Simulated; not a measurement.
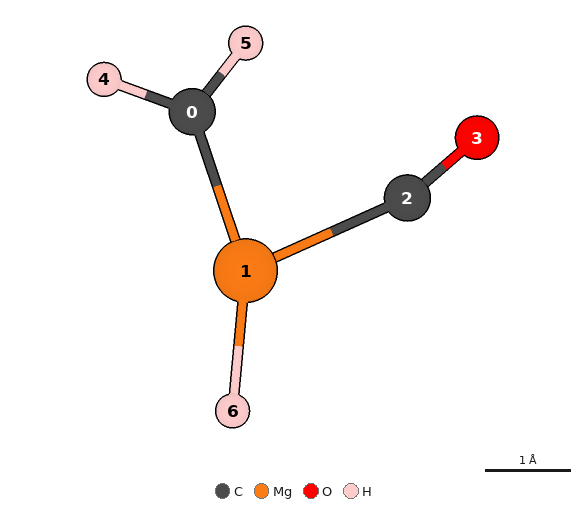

The picture shows the input geometry. Atoms are numbered from 0, in the order of the input.

The calculation was set up as follows.

```yaml
crystal:
  periodic: [false, false, false]
  atoms:
    - {symbol: C, position_ang: [-0.564858, 0.655782, -0.046655]}
    - {symbol: Mg, position_ang: [-0.184626, -1.298501, -0.520001]}
    - {symbol: C, position_ang: [1.332657, -1.001786, 1.067448]}
    - {symbol: O, position_ang: [2.006338, -0.546981, 1.907990]}
    - {symbol: H, position_ang: [-1.343680, 1.299365, -0.518867]}
    - {symbol: H, position_ang: [-0.027956, 1.258163, 0.717114]}
    - {symbol: H, position_ang: [-0.392324, -2.829961, -1.379815]}
basis:
  gaussian: {orbitals: def2-TZVPD}
total_charge: -1
hamiltonian: {xc: pbe0, dispersion: d4}
relax: {f_tol: 0.005, max_steps: 200}
```

Command:

```sh
dft run in.yaml --threads 2 --pin off --events-out ev --progress --plain --max-ram 4352MiB
```

Result (its end):

```
993 factors; their error is unknown
mean field -9606.09487439 eV, -353.0174753888 hartree, gradient 2.9e-5 eV, S^2 0.000000; 1 other end points of the search recorded, 0 dependent functions left out
the calculation of the forces begins
reference -9606.09492142 eV, -353.0174771172 hartree; 18, 18 occupied and 158, 158 virtual orbitals, 993 factors
Total energy: -9606.21022176 eV, -353.0217143267 hartree
Atom 0 at    -0.539775     0.630682    -0.035678 Å, force    -0.000226     0.002104     0.001031 eV/Å
Atom 1 at    -0.210640    -1.291709    -0.542590 Å, force    -0.000295     0.000138    -0.000471 eV/Å
Atom 2 at     1.297552    -0.959016     1.049209 Å, force     0.003167     0.004158     0.004372 eV/Å
Atom 3 at     1.948177    -0.500356     1.870658 Å, force    -0.001703    -0.003688    -0.002894 eV/Å
Atom 4 at    -1.296356     1.299049    -0.477802 Å, force    -0.001011     0.001062    -0.000651 eV/Å
Atom 5 at     0.001966     1.199318     0.730091 Å, force    -0.000134    -0.002862    -0.001398 eV/Å
Atom 6 at    -0.375372    -2.841887    -1.366675 Å, force     0.000202    -0.000912     0.000010 eV/Å
Dipole moment:     0.618653    -0.045120     0.575317 e Å
```

Timing: the PBE0-D4/def2-TZVPD run behind this (7 atoms in its input) took 37 s (wall time) on 2 threads of Arm Neoverse V2. The host was shared with other jobs. The program was a development build.
